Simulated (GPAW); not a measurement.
**Quasiparticle gap of GaS (GaSe-type monolayer) in GPAW**

Aim: the G0W0 gap of GaS (GaSe-type monolayer) on LDA, step by step.

Method: LDA and many-body steps on it, plane waves, in GPAW 26.7.0.

## (1) Starting point

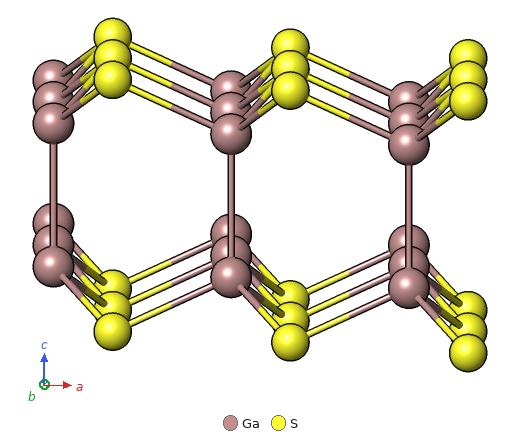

The cell as given, nearly edge on (gallium pink, sulfur yellow). 3×3×1 cells are drawn.

The cell holds 4 atoms: 2 Ga and 2 S. Cell: a = 3.477 Å, b = 3.477 Å, c = 15.300 Å, α = 90.0°, β = 90.0°, γ = 120.0°. Vacuum lies along c.

The start is a generated structure, not a measured one.

## (2) Relaxation

This step: GPAW 26.7.0; DFT, LDA, plane waves, PAW.

A relaxation at this level of theory: leftover forces would pass straight into the levels.

The input, run.py:

```python
import json
import numpy as np
from gpaw.mpi import world
from ase import Atoms
from ase.constraints import FixSymmetry
from ase.filters import FrechetCellFilter
from ase.optimize import BFGS
from gpaw import GPAW, PW, FermiDirac

atoms = Atoms(['Ga', 'Ga', 'S', 'S'],
    cell=[[3.4771060000, 0.0000000000, 0.0000000000],
      [-1.7385530000, 3.0112621277, 0.0000000000],
      [0.0000000000, 0.0000000000, 15.3000000000]],
    scaled_positions=[[0.3333333333, 0.6666666667, 0.5797385622],
      [0.3333333333, 0.6666666667, 0.4202614378],
      [0.6666666667, 0.3333333333, 0.6401499347],
      [0.6666666667, 0.3333333333, 0.3598500653]],
    pbc=(True, True, False))
atoms.set_constraint(FixSymmetry(atoms))
atoms.calc = GPAW(mode=PW(550),
    xc='LDA',
    kpts={'size': (9, 9, 1), 'gamma': True},
    occupations=FermiDirac(0.02),
    convergence={'density': 1e-5},
    txt='relax.txt')
steps = []
opt = BFGS(FrechetCellFilter(atoms, mask=[1, 1, 0, 0, 0, 1]), logfile='bfgs.log')
opt.attach(lambda: steps.append([atoms.get_potential_energy(), atoms.cell[:], atoms.positions.copy(), atoms.get_forces()]))
converged = opt.run(fmax=0.03, steps=50)
res = {'converged': bool(converged), 'steps': steps, 'cell': atoms.cell[:], 'frac': atoms.get_scaled_positions()}

if world.rank == 0:
    with open('result.json', 'w') as f:
        json.dump(res, f, default=lambda x: x.tolist())
```

Launch:

```console
$ mpirun -n 8 gpaw python run.py
```

Numbers of over 12 decimals in the logs are rounded to 6 here.

What it wrote:

```text
Step     Time          Energy          fmax
BFGS:    0       -18.503481        2.271216
BFGS:    1       -18.794971        1.423460
BFGS:    2       -18.941052        0.594751
[...]
BFGS:    9       -19.009687        0.075202
BFGS:   10       -19.009900        0.029666
```

Elapsed: 31 s, on 8 MPI ranks of Arm Neoverse V1, shared host; peak memory 1.7 GiB; 4.2 min of CPU time.

Relaxation path:

| step | energy less that of the first step (eV) | largest force (eV/Å) |
| --- | --- | --- |
| 1 | 0.0000 | 2.2712 |
| 2 | -0.2915 | 1.4235 |
| 3 | -0.4376 | 0.5948 |
| 4 | -0.4560 | 0.5905 |
| 5 | -0.5016 | 0.2178 |
| 6 | -0.5041 | 0.0632 |
| 7 | -0.5046 | 0.0475 |
| 8 | -0.5049 | 0.0552 |
| 9 | -0.5057 | 0.0849 |
| 10 | -0.5062 | 0.0752 |
| 11 | -0.5064 | 0.0297 |

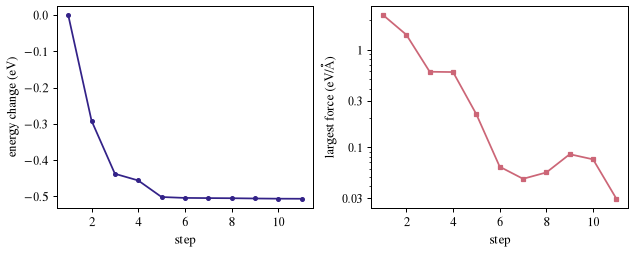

Energy and largest force along the relaxation.

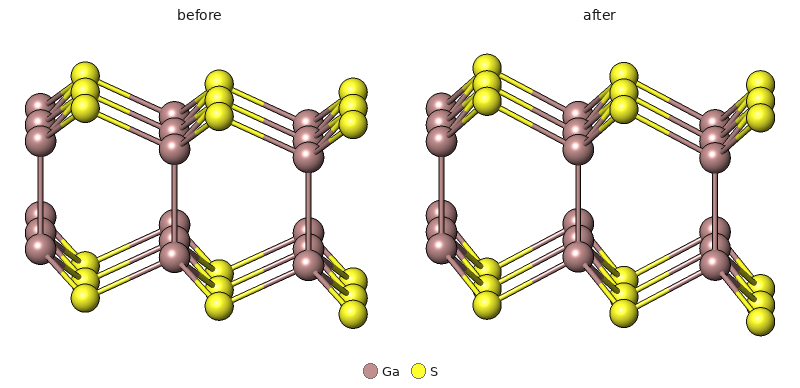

Before and after, at one scale.

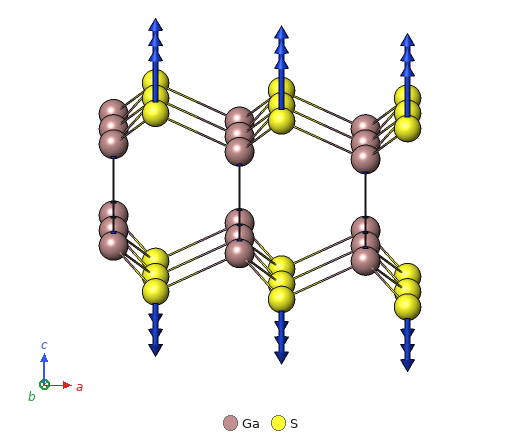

Displacements in the relaxation, exaggerated; the longest in the cell stands for 0.16 Å. 3×3×1 cells are drawn.

The atoms that moved most (Å):

| atom | dx | dy | dz | length |
| --- | --- | --- | --- | --- |
| S3 | 0.000 | 0.000 | 0.160 | 0.160 |
| S4 | 0.000 | 0.000 | -0.160 | 0.160 |
| Ga1 | 0.000 | 0.000 | -0.010 | 0.010 |
| Ga2 | 0.000 | 0.000 | 0.010 | 0.010 |

Final coordinates:

```cif
data_structure
_symmetry_space_group_name_H-M 'P 1'
_symmetry_Int_Tables_number 1
_cell_length_a 3.5497
_cell_length_b 3.5497
_cell_length_c 15.3000
_cell_angle_alpha 90.000
_cell_angle_beta 90.000
_cell_angle_gamma 120.000
_cell_volume 166.96
loop_
_atom_site_label
_atom_site_type_symbol
_atom_site_fract_x
_atom_site_fract_y
_atom_site_fract_z
_atom_site_occupancy
Ga1 Ga 0.33333 0.66667 0.57908 1
Ga2 Ga 0.33333 0.66667 0.42092 1
S3 S 0.66667 0.33333 0.65060 1
S4 S 0.66667 0.33333 0.34940 1
```

## (3) Ground state

The ground-state density comes first.

The input, run.py:

```python
import json
import numpy as np
from gpaw.mpi import world
from ase import Atoms
from gpaw import GPAW, PW, FermiDirac

atoms = Atoms(['Ga', 'Ga', 'S', 'S'],
    cell=[[3.5496892870, 0.0000000000, 0.0000000000],
      [-1.7748446435, 3.0741210981, 0.0000000000],
      [0.0000000000, 0.0000000000, 15.3000000000]],
    scaled_positions=[[0.3333333333, 0.6666666667, 0.5790826874],
      [0.3333333333, 0.6666666667, 0.4209173126],
      [0.6666666667, 0.3333333333, 0.6505963930],
      [0.6666666667, 0.3333333333, 0.3494036070]],
    pbc=(True, True, False))
calc = GPAW(mode=PW(450),
    xc='LDA',
    kpts={'size': (12, 12, 1), 'gamma': True},
    occupations=FermiDirac(0.001),
    nbands=-8,
    convergence={'density': 1e-6, 'bands': -3},
    maxiter=100,
    txt='gs.txt')
atoms.calc = calc
res = {'energy': atoms.get_potential_energy()}
kpts = calc.get_ibz_k_points()
res['kpts'] = kpts
res['eigenvalues'] = [calc.get_eigenvalues(kpt=k) for k in range(len(kpts))]
res['n_electrons'] = calc.get_number_of_electrons()
calc.write('gs.gpw')

if world.rank == 0:
    with open('result.json', 'w') as f:
        json.dump(res, f, default=lambda x: x.tolist())
```

Launch:

```console
$ mpirun -n 8 gpaw python run.py
```

What it wrote:

```text
__  _  _
 | _ |_)|_||  |
 |__||  | ||/\| - 26.7.0

Input parameters:
  mode=PW(ecut=450.000000),
  convergence={'density': 1e-06, 'bands': -3},
  kpts=MonkhorstPack(size=(12, 12, 1), gamma=True),
  maxiter=100,
  nbands=-8,
  occupations=Occupations(name='fermi-dirac', width=0.001, fixmagmom=False),
  xc=XC(name='LDA')
  [... matrices ...]
Diagonalizing LCAO Hamiltonian
Converting LCAO to pw mode

           S
        Ga

        Ga

           S

Atoms  # Å, Bohr magnetons
|   | symbol |         x |        y |        z |    initial magnetic moments |
| 0 |     Ga | -0.000000 | 2.049414 | 8.859965 | ( 0.0000,  0.0000,  0.0000) |
| 1 |     Ga | -0.000000 | 2.049414 | 6.440035 | ( 0.0000,  0.0000,  0.0000) |
| 2 |      S |  1.774845 | 1.024707 | 9.954125 | ( 0.0000,  0.0000,  0.0000) |
| 3 |      S |  1.774845 | 1.024707 | 5.345875 | ( 0.0000,  0.0000,  0.0000) |

Unit cell  # Å
| periodic |         x |        y |         z |   lengths |     angles |
|      yes |  3.549689 | 0.000000 |  0.000000 |  3.549689 |  90.000000 |
|      yes | -1.774845 | 3.074121 |  0.000000 |  3.549689 |  90.000000 |
|       no |  0.000000 | 0.000000 | 15.300000 | 15.300000 | 120.000000 |

Number of symmetries: 12
Symmetry operations  # r_c * U_cc + t_c -> r_c
|    | kind |            matrix            |
|  0 |  σ   |  1, 1, 0,  0,-1, 0,  0, 0, 1 |
|  1 |  C2  |  1, 1, 0,  0,-1, 0,  0, 0,-1 |
|  2 |  E   |  1, 0, 0,  0, 1, 0,  0, 0, 1 |
|  3 |  σ   |  1, 0, 0,  0, 1, 0,  0, 0,-1 |
|  4 |  C3  |  0, 1, 0, -1,-1, 0,  0, 0, 1 |
|  5 |  S3  |  0, 1, 0, -1,-1, 0,  0, 0,-1 |
|  6 |  σ   |  0,-1, 0, -1, 0, 0,  0, 0, 1 |
|  7 |  C2  |  0,-1, 0, -1, 0, 0,  0, 0,-1 |
|  8 |  σ   | -1, 0, 0,  1, 1, 0,  0, 0, 1 |
|  9 |  C2  | -1, 0, 0,  1, 1, 0,  0, 0,-1 |
| 10 |  C3  | -1,-1, 0,  1, 0, 0,  0, 0, 1 |
| 11 |  S3  | -1,-1, 0,  1, 0, 0,  0, 0,-1 |

BZ-sampling:
  Number of BZ points: 144
  Number of IBZ points: 19

  Monkhorst-Pack size: [12, 12, 1]
  Monkhorst-Pack shift: [0.041667, 0.041667, 0.0]

K-points  # in reciprocal-cell coordinates
|     |                                coordinates |     weight |
|   0 | ( -0.00000000,  -0.00000000,   0.00000000) | 0.00694444 |
|   1 | (  0.08333333,  -0.00000000,   0.00000000) | 0.04166667 |
|   2 | (  0.16666667,  -0.08333333,   0.00000000) | 0.04166667 |
|   3 | (  0.16666667,  -0.00000000,   0.00000000) | 0.04166667 |
|   4 | (  0.25000000,  -0.08333333,   0.00000000) | 0.08333333 |
|   5 | (  0.25000000,  -0.00000000,   0.00000000) | 0.04166667 |
|   6 | (  0.33333333,  -0.16666667,   0.00000000) | 0.04166667 |
|   7 | (  0.33333333,  -0.08333333,   0.00000000) | 0.08333333 |
|   8 | (  0.33333333,  -0.00000000,   0.00000000) | 0.04166667 |
|   9 | (  0.33333333,   0.33333333,   0.00000000) | 0.01388889 |
| ... |                                            |            |
|  18 | (  0.50000000,   0.50000000,   0.00000000) | 0.02083333 |

Plane wave coefficients: 3654
Cutoff: 450.000000 eV

Spin-components: 1 (collinear spins)
Bands:           17
Projectors:      20
Spin-degeneracy: 2
Datatype:        complex128

  Storage: CPU
  Wave functions: 18_692_656 bytes (2_336_582 per core)
  Projectors: 25_290_064 bytes (3_161_258 per core)
  [... matrices ...]
Parallelization:
  kpt:    4
  domain: 2
  band:   1

Density:
  Valence electrons: 18.0
  Components: 1
  Grid points: [18 18 75]
  Charge: 0.0  # |e|

Potential:
  Grid points: [18 18 75]

species:
  Ga:
    name:    Gallium
    Z:       31.0
    valence: 3
    core:    28
    charge:  0.0  # [|e|]
    compensation charges:
      type: gauss
      rc: 0.37  # [Å]
      lmax: 2
    cutoffs:
      filter: 2.06  # [Å]
      core: 4.17  # [Å]
    projectors
    | kind |    occ | energy [eV] | rcut [Å] |
    |   4s |  2.000 |      -9.167 |    1.164 |
    |   4p |  1.000 |      -2.734 |    1.164 |
    |    s |        |      18.045 |    1.164 |
    |    p |        |      24.478 |    1.164 |
    |    d |        |       0.000 |    1.164 |

    Using partial waves for Ga as LCAO basis

  S:
    name:    Sulfur
    Z:       16.0
    valence: 6
    core:    10
    charge:  0.0  # [|e|]
    compensation charges:
      type: gauss
      rc: 0.24  # [Å]
      lmax: 2
    cutoffs:
      filter: 1.77  # [Å]
      core: 1.66  # [Å]
    projectors
    | kind |    occ | energy [eV] | rcut [Å] |
    |   3s |  2.000 |     -17.278 |    0.974 |
    |   3p |  4.000 |      -7.106 |    0.979 |
    |    s |        |       9.933 |    0.974 |
    |    p |        |      20.105 |    0.979 |
    |    d |        |       0.000 |    0.900 |

    Using partial waves for S as LCAO basis

Reference energy: -127265.280093  # eV

eigensolver:
  PPCG
  Converge bands: -3
  niter=2

density mixing:
  MSR1-Mixer
  Pratt-step length: 0.05
  Maximum mixing coefficient: 0.75
  Old densities: 10
  SVD Regularization: 0.005
  Good broyden scale: 1.0
  Trust region scale: 1.0
  Backstep threshold: 4.0
  History deletion threshold: 6.0
  Fourier metric: weight=20.0, sigma=0.015

occupation numbers:
  Fermi-Dirac:
    width: 0.0010  # eV

poisson solver:
  ecut: 3600.000000  # eV

xc functional:
  name: None

Initialization done in: 0.786 s

convergence criteria:
- Maximum integral of absolute [dens]ity change: 1e-06 electrons / valence electron
- Maximum [total energy] change in last 3 cyles: 0.0005 eV / valence electron
- Maximum integral of absolute [eigenst]ate change: 4e-08 eV^2 / valence electron
maximum number of iterations: 100

SCF iterations
|iter     |     time |      energy | eigst |  dens |
|iter:   1|  |  -19.371845 | +0.71 |       |
|iter:   2|  |  -19.319843 | -0.71 | -0.93 |
|iter:   3|  |  -19.079339 | -1.02 | -0.97 |
|iter:   4|  |  -19.012402 | -1.50 | -1.35 |
|iter:   5|  |  -19.002198 | -2.36 | -1.71 |
|iter:   6|  |  -18.999551 | -3.22 | -2.05 |
|iter:   7|  |  -18.999539c| -4.43 | -2.82 |
|iter:   8|  |  -18.999541c| -5.56 | -3.50 |
|iter:   9|  |  -18.999541c| -6.31 | -4.04 |
|iter:  10|  |  -18.999541c| -7.11 | -4.75 |
|iter:  11|  |  -18.999541c| -7.54c| -5.28 |
|iter:  12|  |  -18.999541c| -7.96c| -6.03c|

Converged in 12 steps
SCF loop duration: 3.939 s (0.328 s/step)
Energy contributions relative to reference atoms: (reference = -127265.280093)
  [... matrices ...]
Energy contributions:
  Kinetic:          44.514989
  Coulomb:         -40.127530
  Zero:              0.132304
  External:          0.000000
  Xc:              -23.519305
  Entropy:          -0.000000
  Spinorbit:         0.000000
  ----------------------------
  Free energy:     -18.999541
  Extrapolated:    -18.999541

dipole moment: (-0.702542, 0.405553, -0.000224)  # |e|*Ang

Fermi level: -0.175
Eigenvalues  # (at kpt = [-0.000, -0.000, 0.000])
| band index |      eig [eV] | occ [0-2] |
|          0 |       -14.836 |     2.000 |
|          1 |       -14.626 |     2.000 |
|          2 |        -7.485 |     2.000 |
|          3 |        -4.733 |     2.000 |
|          4 |        -2.094 |     2.000 |
|          5 |        -2.094 |     2.000 |
|          6 |        -1.994 |     2.000 |
|          7 |        -1.994 |     2.000 |
|          8 |        -1.482 |     2.000 |
|          9 |         1.358 |     0.000 |
|         10 |         2.369 |     0.000 |
|         11 |         4.092 |     0.000 |
|         12 |         4.092 |     0.000 |
|         13 |         4.571 |     0.000 |
|         14 |         4.839 |     0.000 |
|         15 |         5.306 |     0.000 |
|         16 |         5.306 |     0.000 |

Gap: 2.485 eV
Transition (v -> c):
  (s=0, k=3, n=8, [0.17, -0.00, 0.00]) -> (s=0, k=18, n=9, [0.50, 0.50, 0.00])
Direct/indirect transitions are different
Direct gap: 2.840 eV
Transition at: (s=0, k=0, n=8, [-0.00, -0.00, 0.00])
vacuum-level: 5.134  # V
# Writing to gs.gpw (mode='')
  [... matrices ...]
```

Elapsed: 6.5 s, on 8 MPI ranks; peak memory 1.2 GiB.

This step gave:

```
total energy               : -19.00 eV
gap                        : 2.485 eV
k of the valence top       : 0.1667, 0, 0
k of the conduction bottom : 0.5, 0.5, 0
least direct gap           : 2.840 eV
```

The gap is indirect, with the least direct gap 0.36 eV higher.

## (4) Bands along the symmetry lines

Levels along a band path, at the cheap level, show where the edges lie and whether the meshes to come will hold them.

The input, run.py:

```python
import json
import numpy as np
from gpaw.mpi import world
from gpaw import GPAW

path = [[0.000000, 0.000000, 0.000000],
    [0.062500, 0.000000, 0.000000],
    [0.125000, 0.000000, 0.000000],
    [0.187500, 0.000000, 0.000000],
    [0.250000, 0.000000, 0.000000],
    [0.312500, 0.000000, 0.000000],
    [0.375000, 0.000000, 0.000000],
    [0.437500, 0.000000, 0.000000],
    [0.500000, 0.000000, 0.000000],
    [0.479167, 0.041667, 0.000000],
    [0.458333, 0.083333, 0.000000],
    [0.437500, 0.125000, 0.000000],
    [0.416667, 0.166667, 0.000000],
    [0.395833, 0.208333, 0.000000],
    [0.375000, 0.250000, 0.000000],
    [0.354167, 0.291667, 0.000000],
    [0.333333, 0.333333, 0.000000],
    [0.291667, 0.291667, 0.000000],
    [0.250000, 0.250000, 0.000000],
    [0.208333, 0.208333, 0.000000],
    [0.166667, 0.166667, 0.000000],
    [0.125000, 0.125000, 0.000000],
    [0.083333, 0.083333, 0.000000],
    [0.041667, 0.041667, 0.000000],
    [0.000000, 0.000000, 0.000000]]
calc = GPAW('gs.gpw').fixed_density(kpts=path,
    symmetry='off',
    nbands=19,
    convergence={'bands': 15},
    txt='bands.txt')
res = {}
kpts = calc.get_ibz_k_points()
res['kpts'] = kpts
res['eigenvalues'] = [calc.get_eigenvalues(kpt=k) for k in range(len(kpts))]
res['n_electrons'] = calc.get_number_of_electrons()

if world.rank == 0:
    with open('result.json', 'w') as f:
        json.dump(res, f, default=lambda x: x.tolist())
```

Launch:

```console
$ mpirun -n 8 gpaw python run.py
```

What it wrote:

```text
Diagonalizing LCAO Hamiltonian
Converting LCAO to pw mode
convergence criteria:
- Maximum integral of absolute [eigenst]ate change: 4e-08 eV^2 / valence electron
maximum number of iterations: 100

SCF iterations
|iter     |     time |      energy | eigst |  dens |
|iter:   1|  |             | +0.83 |       |
|iter:   2|  |             | -0.45 |       |
|iter:   3|  |             | -0.96 |       |
[...]
|iter:  10|  |             | -6.63 |       |
|iter:  11|  |             | -7.25 |       |
|iter:  12|  |             | -7.78c|       |
SCF steps: 12
  __  _  _
 | _ |_)|_||  |
 |__||  | ||/\| - 26.7.0

Input parameters:
  mode=PW(ecut=450.000000),
  convergence={'bands': 15},
  gpts=array([18, 18, 75]),
  kpts=KPoints(kpts=array([[0.      , 0.      , 0.      ],
         [0.0625  , 0.      , 0.      ],
         [0.125   , 0.      , 0.      ],
         [0.1875  , 0.      , 0.      ],
[...]
[0.479167, 0.041667, 0.      ],
         [0.458333, 0.083333, 0.      ],
[...]
[0.416667, 0.166667, 0.      ],
[...]
[0.25    , 0.25    , 0.      ],
[...]
[0.125   , 0.125   , 0.      ],
         [0.083333, 0.083333, 0.      ],
         [0.041667, 0.041667, 0.      ],
         [0.      , 0.      , 0.      ]])),
  maxiter=100,
  nbands=19,
  occupations=Occupations(name='fermi-dirac', width=0.001, fixmagmom=False),
  parallel={},
  symmetry=Symmetry(point_group=False, time_reversal=False),
  xc=XC(name='LDA')
  [... matrices ...]
timing:  # [seconds]
  Total: 0.025  # ━━━━━━━━━━━━━━━━━━━━━━━━━━━━━━━━━━━━━━━━━━━━━━━━━━━━━━━━━━━
```

Run time: 7.4 s. Hardware: 8 MPI ranks; peak memory 1.3 GiB.

This step gave:

| Property | Result |
| --- | --- |
| gap | 2.486 eV |
| k of the valence top | 0.0833, 0.0833, 0 |
| k of the conduction bottom | 0.5, 0, 0 |
| least direct gap | 2.840 eV |

The gap is 2.486 eV, +0.001 eV from the run before at this level.

The electronic bands at the labelled points (eV, zero at the top of the highest filled band):

| point | band 6 | band 7 | band 8 | band 9 | band 10 | band 11 | band 12 | band 13 |
| --- | --- | --- | --- | --- | --- | --- | --- | --- |
| Γ | -0.74 | -0.64 | -0.64 | -0.13 | 2.71 | 3.72 | 5.45 | 5.45 |
| M | -2.11 | -1.89 | -1.82 | -1.25 | 2.49 | 2.80 | 4.55 | 4.80 |
| K | -3.88 | -2.21 | -1.54 | -1.38 | 2.64 | 3.98 | 5.01 | 5.71 |
| Γ | -0.74 | -0.64 | -0.64 | -0.13 | 2.71 | 3.72 | 5.45 | 5.45 |

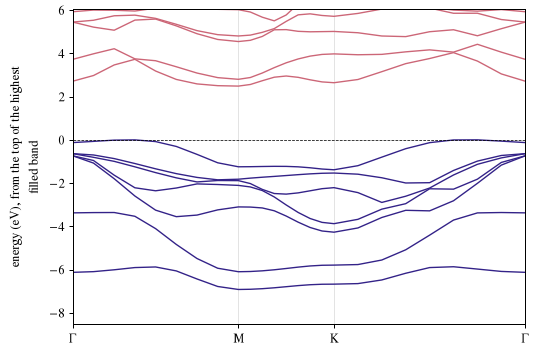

Electronic bands along the path; lines of filled and empty bands in two colours.

## (5) Empty states on the mesh, 9×9×1 mesh, 281 bands

The sums over transitions need many empty states on a uniform mesh; this step solves for them.

The input, run.py:

```python
import json
import numpy as np
from gpaw.mpi import world
from gpaw import GPAW

calc = GPAW('gs.gpw').fixed_density(kpts={'size': (9, 9, 1), 'gamma': True},
    parallel={'domain': 1, 'band': 1},
    txt='nscf.txt')
calc.diagonalize_full_hamiltonian(nbands=281)
calc.write('full.gpw', mode='all')
res = {}
kpts = calc.get_ibz_k_points()
res['kpts'] = kpts
res['eigenvalues'] = [calc.get_eigenvalues(kpt=k) for k in range(len(kpts))]
res['n_electrons'] = calc.get_number_of_electrons()

if world.rank == 0:
    with open('result.json', 'w') as f:
        json.dump(res, f, default=lambda x: x.tolist())
```

Launch:

```console
$ mpirun -n 8 gpaw python run.py
```

What it wrote:

```text
Diagonalizing LCAO Hamiltonian
Converting LCAO to pw mode
convergence criteria:
- Maximum integral of absolute [eigenst]ate change: 4e-08 eV^2 / valence electron
maximum number of iterations: 100

SCF iterations
|iter     |     time |      energy | eigst |  dens |
|iter:   1|  |             | +0.69 |       |
|iter:   2|  |             | -0.73 |       |
|iter:   3|  |             | -1.55 |       |
[...]
|iter:  12|  |             | -6.77 |       |
|iter:  13|  |             | -7.27 |       |
|iter:  14|  |             | -7.84c|       |
SCF steps: 14
  __  _  _
 | _ |_)|_||  |
 |__||  | ||/\| - 26.7.0

Input parameters:
  mode=PW(ecut=450.000000),
  convergence={'density': 1e-06, 'bands': -3},
  gpts=array([18, 18, 75]),
  kpts=MonkhorstPack(size=(9, 9, 1), gamma=True),
  maxiter=100,
  nbands=17,
  occupations=Occupations(name='fermi-dirac', width=0.001, fixmagmom=False),
  parallel={'domain': 1, 'band': 1},
  xc=XC(name='LDA')
Matrix size: 3617x3617
# Writing to full.gpw (mode='all')
  [... matrices ...]

timing:  # [seconds]
  Total: 86.560  # ━━━━━━━━━━━━━━━━━━━━━━━━━━━━━━━━━━━━━━━━━━━━━━━━━━━━━━━━━━
```

It took 92 s on 8 MPI ranks; peak memory 8 GiB; 12 min of CPU time.

This step gave:

```yaml
gap: 2.494 eV
k_of_the_valence_top: 0.2222, -0.1111, 0
k_of_the_conduction_bottom: 0.4444, 0, 0
least_direct_gap: 2.840 eV
k_points_computed: 12
lowest_point_of_the_top_converged_band_above_the_valence_top: 77.0313 eV
```

On this mesh the gap is 2.494 eV.

[end of part 1 of 2]

[Paths, hosts, dates, memory and timing lines, banners, echoed tables and standing remarks are left out of the program output.]

[Logs are printed without paths, hosts, clocks, repeated set-up lines and the standing remarks that a program may print on its own settings, such as how far it seeks lower states.]

[Runs of the session that timed out or met a known fault of the program may be left out.]

[Hosts, paths, dates, database ids (printed as entryN), source tags and the programs' standing remarks are cut or masked in the printed files.]
